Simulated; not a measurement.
# Mo2H5: what a guessed cell relaxes into

The task: take a trial cell of Mo2H5 to zero force and stress.

Computed with an electronic-structure code (DFT PBE, scalar-relativistic, plane waves, PAW, unless a step's input says otherwise).

**1. The system as given**

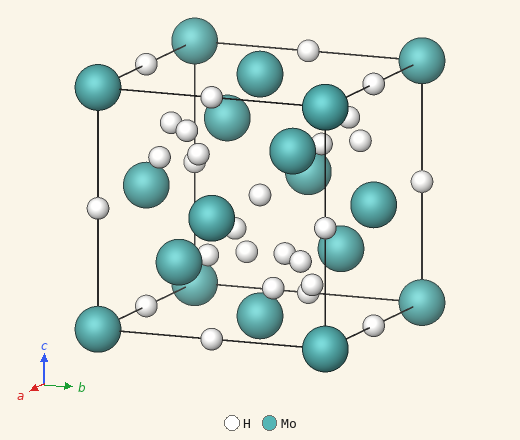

Start, viewed slightly off an axis; hydrogen white, molybdenum teal. Atoms on the faces are drawn again on the opposite ones. The cell drawn here is the conventional one.

Structure file:

```xyz
7
Lattice="0.0000 3.2780 3.2780 3.2780 0.0000 3.2780 3.2780 3.2780 0.0000" Properties=species:S:1:pos:R:3 pbc="T T T"
H     4.5234    4.5234    4.5234
H     5.3105    5.3105    4.5234
H     5.3105    4.5234    5.3105
H     4.5234    5.3105    5.3105
H     3.2780    3.2780    3.2780
Mo    0.0000    0.0000    0.0000
Mo    1.6390    1.6390    1.6390
```

The cell is invented: random cell by space group and Wyckoff sites (F-43m, No. 216). Its size is a rough estimate.

**2. A first look at the guess**

The input, input.yaml:

```yaml
crystal:
  lattice:
    - [0.0, 3.27798365, 3.27798365]
    - [3.27798365, 0.0, 3.27798365]
    - [3.27798365, 3.27798365, 0.0]
  atoms:
    - { symbol: H, position: [0.68996778, 0.68996778, 0.68996778] }
    - { symbol: H, position: [0.68996778, 0.68996778, 0.93009666] }
    - { symbol: H, position: [0.68996778, 0.93009666, 0.68996778] }
    - { symbol: H, position: [0.93009666, 0.68996778, 0.68996778] }
    - { symbol: H, position: [0.5, 0.5, 0.5] }
    - { symbol: Mo, position: [0.0, 0.0, 0.0] }
    - { symbol: Mo, position: [0.25, 0.25, 0.25] }
basis:
  ecutwfc: 420
kpoints:
  mp_grid: { grid: [4, 4, 4] }
hamiltonian:
  xc: pbe
scf:
  occupations: { method: gaussian, width: 0.1 }
  lower_state_search: "off"
output:
  forces: true
  stress: true
  eigenvalues: true
```

The run is started by

```console
$ dft run input.yaml --threads 1 --pin off --max-ram 2560MiB --backend cpu --events-out ev --progress --plain --runs-dir out
```

What it wrote (excerpt; [...] marks lines left out):

```text
Warning: RAYON_NUM_THREADS=1 ignored (pool sized by the plan → 1); use --threads N
[...]
Pseudopotentials: kind: paw
Pseudopotential: H, paw, valence charge 1, recommended cutoff 420 eV (normal), H.paw
Pseudopotential: Mo, paw, valence charge 14, recommended cutoff 420 eV (normal), Mo.paw
Functional definition: PBE
[...]
Crystal: 7 atoms, lattice volume = 70.445 Å³
Basis set: ecut = 420 eV, 1411 PW (Γ), exchange–correlation on 64×64×64 points (8 copies of the dense FFT grid, shifted against one another)
Bands: 24, of which v1, the nominal top of the filled ones, is band 17 counted from 1 (16 counted from 0)
Symmetry: 24 space group operations
Space group: F-43m (ITA 216), of the structure as read, at distance tolerance 4.1e-5 Å
[...]
E sigma→0 (E₀):  -9980.539597 eV
Entropy (-TS):   -0.029419 eV (-4.203 meV/atom)
Fermi energy:    8.628235 eV
[...]
--- Forces (eV/Å), atoms counted from 1 ---
  atom   1  H     -1.28061570    -1.28061570    -1.28061570
  atom   2  H      1.28061570     1.28061570    -1.28061570
  atom   3  H      1.28061570    -1.28061570     1.28061570
  atom   4  H     -1.28061570     1.28061570     1.28061570
  atom   5  H      0.00000000     0.00000000     0.00000000
  atom   6  Mo    -0.00000000     0.00000000     0.00000000
  atom   7  Mo     0.00000000    -0.00000000    -0.00000000
[...]
--- Stress (GPa, compression-positive) ---
      -21.509862       0.000000       0.000000
        0.000000     -21.509862      -0.000000
        0.000000      -0.000000     -21.509862
  P = ⅓ Tr σ = -21.5099 GPa (-215.099 kbar)
--- Band table (eV; the first three rows and the last of 8) ---
[... band rows left out ...]
[...]
```

It took 1.3 s on 1 thread of Arm Neoverse V2, shared host; peak memory 0.29 GiB.

The probe gives pressure -21.5 GPa, largest force 2.22 eV/Å, gap on this mesh none (metal). A guess like this is first relaxed loosely on the coarse mesh.

**3. A loose first relaxation**

Edit input.yaml of step 2 so:

```diff
@@ -26 +26,6 @@
   eigenvalues: true
+relax:
+  adjacent_minimum: "off"
+  f_tol: 0.04
+  max_steps: 70
+  cell: { stress_tol: 0.4 }
```

The run is started by

```console
$ dft run input.yaml --threads 1 --pin off --max-ram 2560MiB --backend cpu --events-out ev --progress --plain --runs-dir out
```

What it wrote:

```text
Warning: RAYON_NUM_THREADS=1 ignored (pool sized by the plan → 1); use --threads N
Engine: dft, aarch64-unknown-linux-gnu
Pseudopotentials: kind: paw
Pseudopotential: H, paw, valence charge 1, recommended cutoff 420 eV (normal), H.paw
Pseudopotential: Mo, paw, valence charge 14, recommended cutoff 420 eV (normal), Mo.paw
Functional definition: PBE
  parameter kappa = 0.804
  parameter beta = 0.06672455060314922
  exchange = pbe_x(kappa = kappa, mu = beta*pi^2/3)
  correlation = pbe_c(beta = beta)
Crystal: 7 atoms, lattice volume = 70.445 Å³
Basis set: ecut = 420 eV, 1411 PW (Γ), exchange–correlation on 64×64×64 points (8 copies of the dense FFT grid, shifted against one another)
Bands: 24, of which v1, the nominal top of the filled ones, is band 17 counted from 1 (16 counted from 0)
Symmetry: 24 space group operations
Space group: F-43m (ITA 216), of the structure as read, at distance tolerance 4.1e-5 Å
k-points: 8 of 64 (time reversal used)
Non-local potential: H, projectors of the file, l = 0: 2, l = 1: 1
Non-local potential: Mo, projectors of the file, l = 0: 3, l = 1: 2, l = 2: 2, l = 3: 1
PAW form: soft (Blöchl's): semilocal exchange-correlation on the pseudo side does not see the compensation charge
PAW one-centre angular grid: H, 110 points (default); XC on 64 Gauss nodes
PAW one-centre angular grid: Mo, 590 points (default); XC on 64 Gauss nodes
Initial density: superposition of atomic densities (neutral atoms: chi_scale 0, normalization atom), corrected by the library's trained network
Initial wavefunctions: pseudopotential atomic-orbital guess
Functional: x = pbe(κ = 0.804, μ = 0.2195149727645171), c = pbe(β = 0.06672455060314922)
SCF iter   1: F=—  HF=-9980.570543 eV  |F-HF|=—  |Δ(HF+E_count)|=         —  Δρ=1.31e-2  dr2=1.59e-1  ethr=1.77e-3  ⟨swp⟩=5.4  Hψ=751  notcnv=0
preconditioner: auto → Kerker (q_TF=auto, 2.404 Å⁻¹)  [metal: Δε(μ)=0.027 eV  Ē_g=5.113 eV  σ=0.100 eV  W_gap=0.15  n_scr=14 (ndim 8)  ℏωp=18.2 eV  f_vac=0.000  D(μ)=6.25/eV (n_scr^D=64)]
SCF iter   2: F=—  HF=-9980.559602 eV  |F-HF|=—  |Δ(HF+E_count)|=   1.09e-2  Δρ=7.77e-3  dr2=5.60e-2  ethr=4.81e-4  ⟨swp⟩=1.1  Hψ=257  notcnv=0
SCF iter   3: F=—  HF=-9980.554161 eV  |F-HF|=—  |Δ(HF+E_count)|=   5.44e-3  Δρ=1.01e-3  dr2=6.91e-4  ethr=1.70e-4  ⟨swp⟩=2.1  Hψ=228  notcnv=0  defer=2
SCF iter   4: F=—  HF=-9980.554301 eV  |F-HF|=—  |Δ(HF+E_count)|=   1.40e-4  Δρ=1.70e-4  dr2=1.10e-5  ethr=2.09e-6  ⟨swp⟩=2.8  Hψ=256  notcnv=0  defer=2
SCF iter   5: F=—  HF=-9980.554307 eV  |F-HF|=—  |Δ(HF+E_count)|=   5.78e-6  Δρ=3.55e-5  dr2=6.48e-7  ethr=3.33e-8  ⟨swp⟩=2.4  Hψ=282  notcnv=0  defer=3
SCF iter   6: F=-9980.554307 eV  HF=-9980.554307 eV  |F-HF|=5.43e-9  |Δ(HF+E_count)|=   2.17e-7  Δρ=7.90e-6  dr2=4.62e-8  ethr=3.03e-10  ⟨swp⟩=8.1  Hψ=809  notcnv=0
SCF 1 converged in 6 iterations: F = -9980.554307 eV  dr2 = 4.62e-8
relax step   1: F+E_penalty+E_count = -9980.55430681 eV  Δ(F+E_penalty+E_count) = +0.000e0 eV  max|allowed force component| = 1.281e0 eV/Å  Δτ_max = 0.0000 Å  P = -21.510 GPa  Ω = 70.445 Å³  (6 SCF iters, dr2 threshold 1.00e-7 eV, accepted)
Crystal: 7 atoms, lattice volume = 60.778 Å³
Basis set: ecut = 420 eV, 1243 PW (Γ), exchange–correlation on 64×64×64 points (8 copies of the dense FFT grid, shifted against one another)
Initial density: handed on by an earlier stage of this run
Initial wavefunctions: those handed on with the density
iter 1 solved again at ethr=4.58e-4 eV; its pass at ethr=3.10e-3 eV (dr2=1.51e-1 eV) is discarded
SCF iter   1: F=—  HF=-9982.556225 eV  |F-HF|=—  |Δ(HF+E_count)|=         —  Δρ=1.47e-2  dr2=1.52e-1  ethr=4.58e-4  ⟨swp⟩=1.0  Hψ=1000  notcnv=0
preconditioner: auto → none  [insulator: Δε(μ)=0.273 eV  Ē_g=5.647 eV  σ=0.100 eV  W_gap=0.51  n_scr=14 (ndim 8)  ℏωp=19.6 eV  f_vac=0.000  D(μ)=4.44/eV (n_scr^D=58)  ε∞_Penn≈13.1]
SCF iter   2: F=—  HF=-9982.538847 eV  |F-HF|=—  |Δ(HF+E_count)|=   1.74e-2  Δρ=6.35e-3  dr2=1.78e-2  ethr=4.58e-4  ⟨swp⟩=1.1  Hψ=193  notcnv=0
SCF iter   3: F=—  HF=-9982.538799 eV  |F-HF|=—  |Δ(HF+E_count)|=   4.78e-5  Δρ=1.13e-3  dr2=3.48e-4  ethr=5.38e-5  ⟨swp⟩=1.4  Hψ=198  notcnv=0
SCF iter   4: F=—  HF=-9982.538917 eV  |F-HF|=—  |Δ(HF+E_count)|=   1.18e-4  Δρ=7.86e-5  dr2=1.90e-6  ethr=1.05e-6  ⟨swp⟩=1.9  Hψ=234  notcnv=0
iter 5 did not close the SCF: its close was put off for the readings that it lacked (scf_convergence_deferred on its scf_iter line)
SCF iter   5: F=-9982.538919 eV  HF=-9982.538919 eV  |F-HF|=1.12e-9  |Δ(HF+E_count)|=   1.98e-6  Δρ=1.18e-5  dr2=4.26e-8  ethr=5.76e-9  ⟨swp⟩=2.1  Hψ=304  notcnv=0
SCF iter   6: F=-9982.538919 eV  HF=-9982.538919 eV  |F-HF|=4.34e-9  |Δ(HF+E_count)|=   2.24e-8  Δρ=2.66e-6  dr2=5.26e-9  ethr=1.29e-10  ⟨swp⟩=1.8  Hψ=552  notcnv=0
SCF 2 converged in 6 iterations: F = -9982.538919 eV  dr2 = 5.26e-9
relax step   2: F+E_penalty+E_count = -9982.53891913 eV  Δ(F+E_penalty+E_count) = -1.985e0 eV  max|allowed force component| = 8.403e-1 eV/Å  Δτ_max = 0.1078 Å  P = -17.777 GPa  Ω = 60.778 Å³  energy of the carried Pulay correction = +7.826e-3 eV  (6 SCF iters, dr2 threshold 7.00e-7 eV, accepted)
Crystal: 7 atoms, lattice volume = 51.910 Å³
Basis set: ecut = 420 eV, 965 PW (Γ), exchange–correlation on 64×64×64 points (8 copies of the dense FFT grid, shifted against one another)
iter 1 solved again at ethr=1.77e-4 eV; its pass at ethr=3.10e-3 eV (dr2=5.85e-2 eV) is discarded
SCF iter   1: F=—  HF=-9983.750261 eV  |F-HF|=—  |Δ(HF+E_count)|=         —  Δρ=1.23e-2  dr2=5.84e-2  ethr=1.77e-4  ⟨swp⟩=1.0  Hψ=1114  notcnv=0
preconditioner: auto → Kerker (q_TF=auto, 2.530 Å⁻¹)  [metal: Δε(μ)=0.085 eV  Ē_g=6.446 eV  σ=0.100 eV  W_gap=0.40  n_scr=14 (ndim 8)  ℏωp=21.2 eV  f_vac=0.000  D(μ)=2.82/eV (n_scr^D=26)]
SCF iter   2: F=—  HF=-9983.746433 eV  |F-HF|=—  |Δ(HF+E_count)|=   3.83e-3  Δρ=7.53e-3  dr2=2.37e-2  ethr=1.77e-4  ⟨swp⟩=1.0  Hψ=192  notcnv=0
SCF iter   3: F=—  HF=-9983.743059 eV  |F-HF|=—  |Δ(HF+E_count)|=   3.37e-3  Δρ=5.48e-4  dr2=9.14e-5  ethr=7.17e-5  ⟨swp⟩=1.9  Hψ=205  notcnv=0
SCF iter   4: F=—  HF=-9983.743073 eV  |F-HF|=—  |Δ(HF+E_count)|=   1.46e-5  Δρ=9.06e-5  dr2=4.15e-6  ethr=2.77e-7  ⟨swp⟩=2.0  Hψ=263  notcnv=0
iter 5 did not close the SCF: its close was put off for the readings that it lacked (scf_convergence_deferred on its scf_iter line)
SCF iter   5: F=-9983.743073 eV  HF=-9983.743073 eV  |F-HF|=3.53e-8  |Δ(HF+E_count)|=   8.64e-8  Δρ=2.37e-5  dr2=2.41e-7  ethr=1.26e-8  ⟨swp⟩=2.1  Hψ=244  notcnv=0
SCF iter   6: F=-9983.743073 eV  HF=-9983.743073 eV  |F-HF|=2.15e-9  |Δ(HF+E_count)|=   2.35e-8  Δρ=5.41e-6  dr2=1.12e-8  ethr=7.29e-10  ⟨swp⟩=2.1  Hψ=629  notcnv=0
SCF 3 converged in 6 iterations: F = -9983.743073 eV  dr2 = 1.12e-8
relax step   3: F+E_penalty+E_count = -9983.74307310 eV  Δ(F+E_penalty+E_count) = -1.204e0 eV  max|allowed force component| = 8.055e-1 eV/Å  Δτ_max = 0.1048 Å  P = -4.785 GPa  Ω = 51.910 Å³  energy of the carried Pulay correction = +1.610e-2 eV  (6 SCF iters, dr2 threshold 7.00e-7 eV, accepted)
[... 12 lines left out ...]
relax step   4: F+E_penalty+E_count = -9984.59383469 eV  Δ(F+E_penalty+E_count) = -8.508e-1 eV  max|allowed force component| = 5.716e-1 eV/Å  Δτ_max = 0.1943 Å  P = +2.346 GPa  Ω = 48.287 Å³  energy of the carried Pulay correction = +1.984e-2 eV  (6 SCF iters, dr2 threshold 7.00e-7 eV, accepted)
[... 11 lines left out ...]
relax step   5: F+E_penalty+E_count = -9985.09055374 eV  Δ(F+E_penalty+E_count) = -4.967e-1 eV  max|allowed force component| = 2.294e-1 eV/Å  Δτ_max = 0.1944 Å  P = +1.528 GPa  Ω = 48.537 Å³  energy of the carried Pulay correction = +1.957e-2 eV  (6 SCF iters, dr2 threshold 7.00e-7 eV, accepted)
[... 11 lines left out ...]
relax step   6: F+E_penalty+E_count = -9985.15523609 eV  Δ(F+E_penalty+E_count) = -6.468e-2 eV  max|allowed force component| = 9.397e-2 eV/Å  Δτ_max = 0.1304 Å  P = +0.949 GPa  Ω = 49.160 Å³  energy of the carried Pulay correction = +1.891e-2 eV  (6 SCF iters, dr2 threshold 7.00e-7 eV, accepted)
[... 12 lines left out ...]
relax step   7: F+E_penalty+E_count = -9985.16462651 eV  Δ(F+E_penalty+E_count) = -9.390e-3 eV  max|allowed force component| = 3.329e-3 eV/Å  Δτ_max = 0.0310 Å  P = +0.064 GPa  Ω = 49.272 Å³  energy of the carried Pulay correction = +1.880e-2 eV  (6 SCF iters, dr2 threshold 7.00e-7 eV, accepted)
Basis set: ecut = 420 eV, 941 PW (Γ), exchange–correlation on 60×60×60 points (8 copies of the dense FFT grid, shifted against one another)
Initial wavefunctions: pseudopotential atomic-orbital guess (no wavefunctions were taken with the density)
iter 1 solved again at ethr=1.82e-7 eV; its pass at ethr=3.10e-3 eV (dr2=6.01e-5 eV) is discarded
SCF iter   1: F=—  HF=-9985.154148 eV  |F-HF|=—  |Δ(HF+E_count)|=         —  Δρ=7.24e-4  dr2=3.00e-5  ethr=1.82e-7  ⟨swp⟩=3.0  Hψ=1226  notcnv=0
preconditioner: auto → none  [insulator: Δε(μ)=0.151 eV  Ē_g=6.838 eV  σ=0.100 eV  W_gap=0.71  n_scr=14 (ndim 8)  ℏωp=21.8 eV  f_vac=0.000  D(μ)=3.02/eV (n_scr^D=26)  ε∞_Penn≈11.2]
SCF iter   2: F=—  HF=-9985.154246 eV  |F-HF|=—  |Δ(HF+E_count)|=   9.77e-5  Δρ=3.62e-4  dr2=6.54e-6  ethr=9.10e-8  ⟨swp⟩=2.0  Hψ=222  notcnv=0
SCF iter   3: F=—  HF=-9985.154282 eV  |F-HF|=—  |Δ(HF+E_count)|=   3.61e-5  Δρ=2.08e-5  dr2=5.57e-8  ethr=1.98e-8  ⟨swp⟩=2.0  Hψ=257  notcnv=0
SCF iter   4: F=—  HF=-9985.154279 eV  |F-HF|=—  |Δ(HF+E_count)|=   3.19e-6  Δρ=4.19e-6  dr2=3.60e-9  ethr=1.69e-10  ⟨swp⟩=2.1  Hψ=271  notcnv=0
iter 5 did not close the SCF: its close was put off for the readings that it lacked (scf_convergence_deferred on its scf_iter line)
SCF iter   5: F=-9985.154279 eV  HF=-9985.154279 eV  |F-HF|=3.64e-12  |Δ(HF+E_count)|=   1.59e-9  Δρ=5.48e-7  dr2=7.37e-11  ethr=1.09e-11  ⟨swp⟩=2.1  Hψ=237  notcnv=0
SCF iter   6: F=-9985.154279 eV  HF=-9985.154279 eV  |F-HF|=1.82e-12  |Δ(HF+E_count)|=  3.46e-11  Δρ=7.19e-8  dr2=2.01e-12  ethr=1.00e-12  ⟨swp⟩=2.0  Hψ=472  notcnv=0
SCF 8 converged in 6 iterations: F = -9985.154279 eV  dr2 = 2.01e-12
relax step   8: F+E_penalty+E_count = -9985.15427906 eV  Δ(F+E_penalty+E_count) = +1.035e-2 eV  max|allowed force component| = 3.337e-3 eV/Å  Δτ_max = 0.0000 Å  P = -0.076 GPa  Ω = 49.272 Å³  stress off target by 7.56e-2 GPa  SCF on the basis re-selected at this cell (its energy is not comparable with the rows above)  (6 SCF iters)
basis re-selected at this cell: Δ(F+E_penalty+E_count) = +1.035e-2 eV, ΔP = -0.139 GPa vs the last step (what re-selecting the basis moved, of the pressure what is left beyond the Pulay correction that the steps carried, after the strain that the cell walked since its last selection, with what the two solves' SCF thresholds leave and, on support functions, any second-order correction that the steps lacked; it is no measure of the basis error at this ecutwfc). The dense FFT grid was sized anew with the basis: this SCF ran on 30×30×30 points, the steps before it on 32×32×32, so part of this shift can come from that change (see relax.cell in the input reference). This SCF's stress stands 7.56e-2 GPa from its target on what of the cell is left free (relax.cell.stress_tol is 4.00e-1 GPa) and its largest allowed force component is 3.34e-3 eV/Å (relax.f_tol is 4.00e-2 eV/Å): within both
SCF converged after 6 iterations
Free energy (F): -9985.154279 eV
Harris-Foulkes:  -9985.154279 eV  (|F-HF|=1.82e-12)
Internal energy: -9985.139173 eV  (E = F + TS)
E sigma→0 (E₀):  -9985.146726 eV
Entropy (-TS):   -0.015106 eV (-2.158 meV/atom)
Fermi energy:    14.132777 eV
--- Per-component energies (eV) ---
  E_band       = -251.619674
  E_kinetic    = 949.959120
  E_local      = -2254.160699  (includes V_loc(G=0)·N_el)
  E_nonlocal   = 297.254942
  E_hartree    = 781.417804
  E_xc         = -410.306349
  E_vxc        = -514.382669  (∫ρ·V_xc dr)
  E_paw        = -6406.533782  (= ΣΔE_a)
  E_vpaw       = -293.121616  (= ΣTr[D̂ρ^β])
  E_aug_tail   = -0.004392  (compensation charges beyond the density's cutoff)
  E_ewald      = -2942.765817
  E_smearing   = -0.015106  (= −TS)
  E_closure    = -0.000000  (closes the sum)
  Σ components = -9985.154279   (vs F -9985.154279, Δ=0.00e0)
--- Forces (eV/Å), atoms counted from 1 ---
  atom   1  H      0.00333692     0.00333692     0.00333692
  atom   2  H     -0.00333692    -0.00333692     0.00333692
  atom   3  H     -0.00333692     0.00333692    -0.00333692
  atom   4  H      0.00333692    -0.00333692    -0.00333692
  atom   5  H     -0.00000000     0.00000000    -0.00000000
  atom   6  Mo    -0.00000000     0.00000000    -0.00000000
  atom   7  Mo     0.00000000    -0.00000000     0.00000000
  max |Σ_I F_I| component: 6.49e-17 eV/Å
--- Stress (GPa, compression-positive) ---
       -0.075618       0.000000       0.000000
        0.000000      -0.075618      -0.000000
        0.000000      -0.000000      -0.075618
  P = ⅓ Tr σ = -0.0756 GPa (-0.756 kbar)
--- Band table (eV; the first three rows and the last of 8) ---
  k-point 0: bands = ["-46.5381", "-45.9967", "-20.9111", "-20.9111", "-20.9111", "-19.9856", "-19.9856", "-19.9856", "2.3619", "10.5837", "10.5837", "10.5837", "11.2599", "11.2599", "14.0599", "14.0599", "14.0599", "14.0613", "16.0671", "16.0671", "16.0671", "17.7477", "17.7477", "20.2552"]
  k-point 1: bands = ["-46.4828", "-46.0546", "-20.9698", "-20.9698", "-20.9150", "-19.9909", "-19.9231", "-19.9231", "3.0735", "9.0354", "9.7627", "9.7627", "12.1533", "12.5759", "12.5759", "13.7318", "13.7318", "15.3064", "16.8180", "16.8180", "17.5408", "17.5408", "18.3866", "20.3569"]
  k-point 2: bands = ["-46.4056", "-46.1342", "-21.0221", "-21.0221", "-20.9250", "-19.9888", "-19.8671", "-19.8671", "4.0989", "7.2429", "9.5883", "9.5883", "12.0786", "12.0786", "12.6199", "14.9734", "15.4483", "15.4483", "16.6214", "16.6214", "17.4423", "17.5897", "17.5897", "21.8399"]
  k-point 7: bands = ["-46.2845", "-46.2570", "-21.1436", "-21.1424", "-20.4666", "-20.4361", "-19.7516", "-19.7514", "4.3483", "6.7523", "10.4845", "10.5023", "12.3066", "12.3318", "12.5868", "12.8270", "14.7980", "15.3438", "16.1453", "16.1466", "17.0131", "17.3435", "20.4726", "20.4824"]
--- Relaxed structure (7 steps of the walk, 7 accepted, 1 SCFs on fresh bases) ---
  F+E_penalty+E_count = -9985.15427906 eV   max|allowed force component| = 3.337e-3 eV/Å   (the final SCF, on the basis selected at the relaxed cell)
  cell:  # Å, volume = 49.2718 Å³
    - [-4.030565191523886e-33, 2.9097522122426644, 2.9097522122426644]
    - [2.9097522122426644, -9.967247591176238e-33, 2.9097522122426644]
    - [2.9097522122426644, 2.9097522122426644, -1.0801614759640234e-32]
  atoms:
    - { symbol: H, position: [0.6282676466294208, 0.6282676466294204, 0.6282676466294208] }
    - { symbol: H, position: [0.6282676466294206, 0.628267646629421, 1.1151970601117378] }
    - { symbol: H, position: [0.6282676466294208, 1.115197060111738, 0.6282676466294204] }
    - { symbol: H, position: [1.1151970601117376, 0.6282676466294208, 0.6282676466294208] }
    - { symbol: H, position: [0.5, 0.5, 0.5] }
    - { symbol: Mo, position: [2.0412170952963627e-18, -2.0412170952963627e-18, -5.292044321138738e-19] }
    - { symbol: Mo, position: [0.25, 0.25, 0.25] }
```

Run time: 11 s. Hardware: 1 thread of Arm Neoverse V2, shared host; peak memory 0.31 GiB.

Relaxation path:

```
step  energy from step 1 (eV/cell)  largest force component (eV/Å)  pressure (GPa)  volume (Å³)
   1                        0.0000                          1.2806          -21.51        70.45
   2                       -1.9846                          0.8403          -17.78        60.78
   3                       -3.1888                          0.8055           -4.78        51.91
   4                       -4.0395                          0.5716            2.35        48.29
   5                       -4.5362                          0.2294            1.53        48.54
   6                       -4.6009                          0.0940            0.95        49.16
   7                       -4.6103                          0.0033            0.06        49.27
   8                       -4.6000                          0.0033           -0.08        49.27
```

Step 1 is the start. Step 8 repeats the geometry before it on a plane-wave basis chosen anew for that cell, so its energy need not be comparable with the rows above.

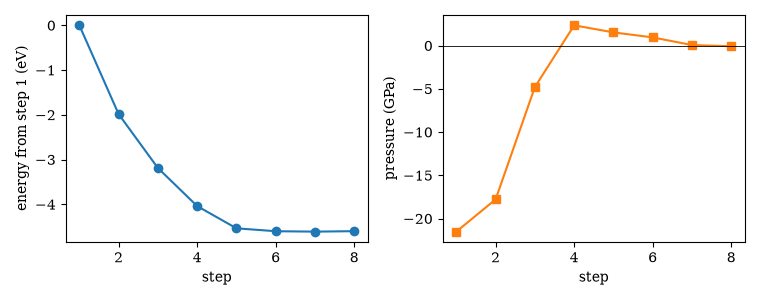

Energy and pressure along the relaxation.

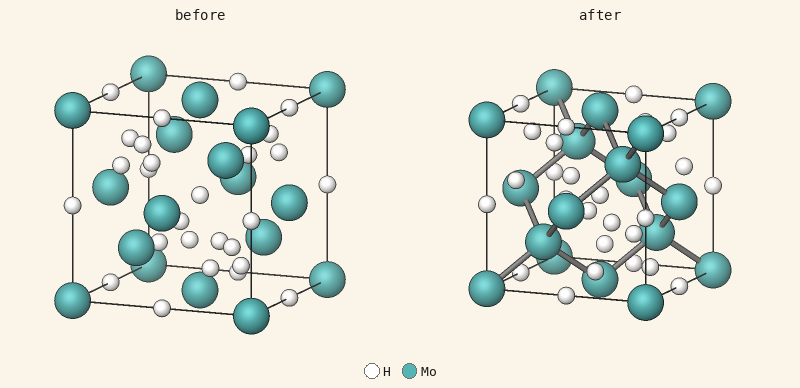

Before and after, at one scale.

Lengths and angles in the start's conventional setting:

|  | before | after | change |
| --- | --- | --- | --- |
| a (Å) | 6.556 | 5.820 | -11.2 % |
| b (Å) | 6.556 | 5.820 | -11.2 % |
| c (Å) | 6.556 | 5.820 | -11.2 % |
| volume (Å³/atom) | 10.06 | 7.04 | -30.1 % |
| shortest distance (Å) | 1.113 | 1.293 | +16.1 % |
| space group (0.01 Å) | F-43m | F-43m | same |

The run keeps the 24 symmetry operations of the start, so it could not have lowered the symmetry.

(Continued in part 2 of 3.)
